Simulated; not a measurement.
# Where I sits on Cu(100)

I atoms on one face of a Cu(100) slab of four planes, one for every four atoms of the outermost plane. The atoms were relaxed with PBE. Deeper planes are drawn paler.

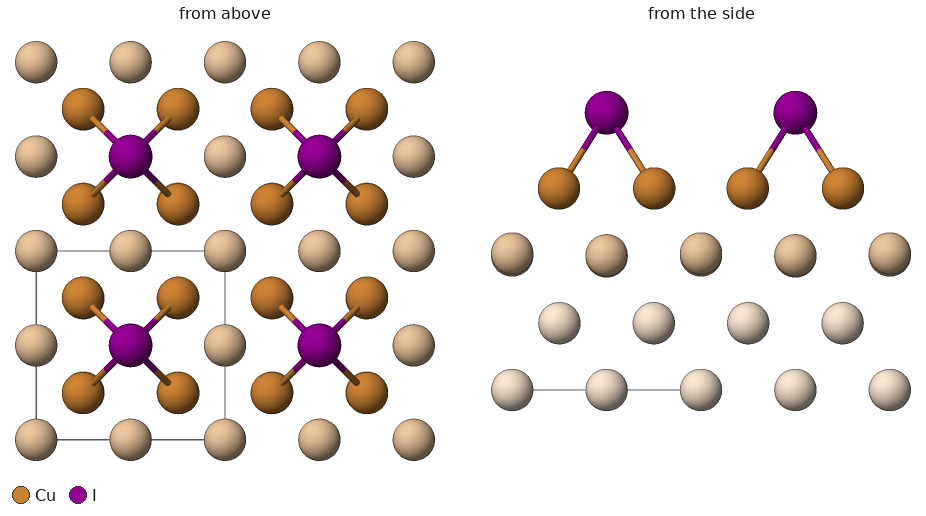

Each I sits in a hollow between four atoms, 2.05 Å above the outermost plane of Cu, with I–Cu distances of 2.74 Å. Whether another site would be lower in energy isn't told by this run.

Cost of the run (relaxation of atoms and DOS, PBE, Cu16I, 17 atoms, k-mesh 6×6×1, cutoff 420 eV): 81 s of wall time on 4 threads of Intel Xeon Platinum 8488C (Sapphire Rapids), shared host.
